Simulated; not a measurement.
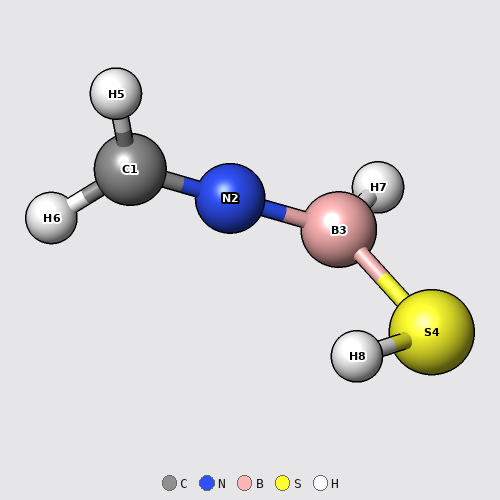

The system is CH₄BNS (SMILES C=NBS) with the probe K+; the picture shows it without the atoms that are moved over the map. 
- The probe is moved over a plane parallel to the molecule's main plane, 3.64 Å above it.
- First axis: x of the probe's K atom. Second axis: y of the probe's K atom.
- Nothing is relaxed (molecule and probe rigid).
- The grid has 11 × 11 points.
- Points are written as (first, second).
- Energies: kcal/mol, counted from molecule and probe far apart, each relaxed in its own basis (no counterpoise correction).
- These are results of RKS SPW92 (LDA)/def2-TZVP, not measurements.

Range: x of the probe's K atom from −3.40 to 3.40 Å; y of the probe's K atom from −3.40 to 3.40 Å.

> What landscape does the calculation give?

The lowest grid point is at (2.04 Å, 0.00 Å) [nearest 1 S at 3.66 Å], −13.1 kcal/mol from molecule and probe far apart, each relaxed in its own basis (no counterpoise correction). It is the only kind of minimum in the scanned range. The highest grid point, (−3.40 Å, −3.40 Å), lies 15.5 kcal/mol above the lowest. Fitted over the points near the minimum, the curvatures are about 0.092 and 0.13 eV/Å² along the soft and the stiff direction.

```tsv
y of the probe's K atom ↓, x of the probe's K atom →	−3.40	−2.72	−2.04	−1.36	−0.68	0.00	0.68	1.36	2.04	2.72	3.40
3.40	0.0	−0.6	−1.5	−2.4	−3.5	−4.4	−5.1	−5.5	−5.5	−5.4	−5.0
2.72	0.1	−0.6	−1.7	−3.0	−4.3	−5.5	−6.5	−7.0	−7.0	−6.8	−6.3
2.04	0.3	−0.6	−1.9	−3.5	−5.2	−6.8	−8.0	−8.7	−8.9	−8.5	−7.8
1.36	0.4	−0.6	−2.0	−3.9	−5.9	−7.8	−9.4	−10.5	−10.8	−10.4	−9.5
0.68	0.5	−0.5	−2.0	−4.0	−6.2	−8.4	−10.4	−11.8	−12.4	−12.1	−11.0
0.00	0.8	−0.1	−1.6	−3.6	−5.8	−8.2	−10.5	−12.2	−13.1	−13.0	−11.8
−0.68	1.1	0.3	−0.9	−2.7	−4.8	−7.1	−9.5	−11.4	−12.5	−12.6	−11.5
−1.36	1.4	0.8	−0.2	−1.5	−3.3	−5.4	−7.7	−9.6	−10.8	−10.9	−10.1
−2.04	1.8	1.3	0.6	−0.4	−1.8	−3.5	−5.4	−7.1	−8.2	−8.5	−8.0
−2.72	2.2	1.8	1.2	0.4	−0.6	−1.9	−3.3	−4.6	−5.6	−6.0	−5.8
−3.40	2.3	2.0	1.6	1.0	0.3	−0.7	−1.7	−2.7	−3.4	−3.9	−3.9
```

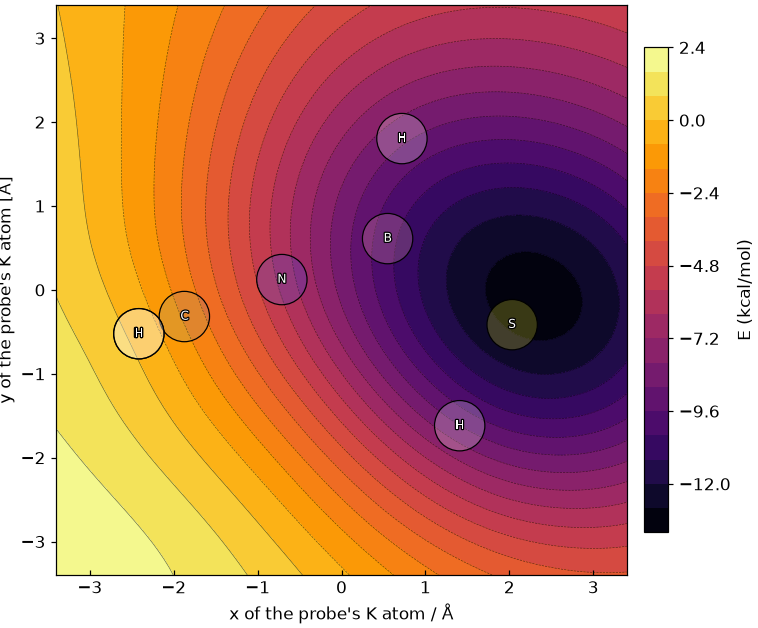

Drawn: filled contours, labelled circles for the molecule's atoms, projected on the plane. Between grid points the surface is interpolated.

Each point was launched as `dft run input.yaml --threads 1 --pin off --max-ram 2560MiB --backend cpu --events-out ev --progress --plain --runs-dir out`. Time for the 121 points that were run: 10 min on 1 thread of Arm Neoverse V2 (shared host).
